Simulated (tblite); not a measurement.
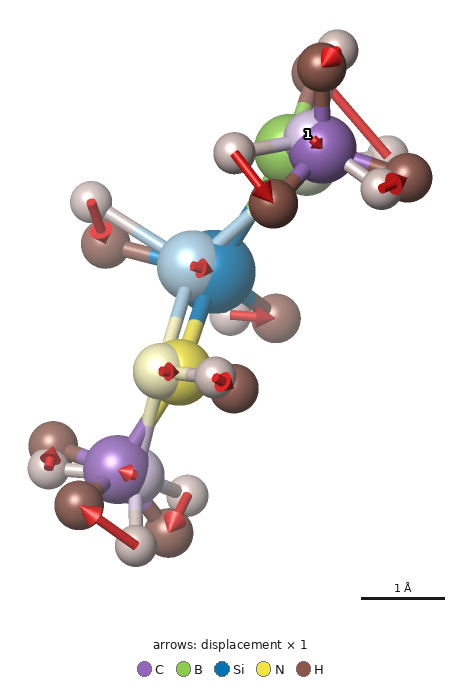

This is a relaxation of C2H10BNSi. The starting structure is drawn faded, the final one solid; red arrows show the displacements, at their true length. The two geometries are superimposed by the best rigid fit.

Style: ball-and-stick. Shown from a free direction.

Computed with GFN2-xTB geometry optimisation, gas phase in tblite. 

### Atoms of which element are displaced furthest, and by how much?

Hydrogen: up to 1.33 Å, against 0.31 Å for silicon.

### What did the optimiser do to the structure, and how much energy did it gain?

The largest move after the best rigid fit is that of an H atom, 1.33 Å. By element the largest moves are H 1.33 Å, Si 0.31 Å, B 0.28 Å, N 0.27 Å, C 0.25 Å. Near-neighbour distances that change, for instance: H–N 1.047 → 1.009 Å, C–H 1.125 → 1.089 Å, B–C 1.598 → 1.569 Å, N–Si 1.756 → 1.729 Å. Bond angles that change, for instance: Si–N–C 114.1° → 122.6°, B–Si–H 108.4° → 115.5°, H–C–H 113.5° → 106.6°. Among other motions, groups turn about B–Si by about 45°, N–Si by about 30°, C–N by about 30°. After 132 geometry steps the energy has fallen by 0.462 eV.

Time and hardware: the GFN2-xTB geometry optimisation behind this (15 atoms in its input) took 1.1 s of wall time on one thread of Arm Neoverse N1, with a peak memory of 0.18 GiB. The host was shared, so the time is rough.
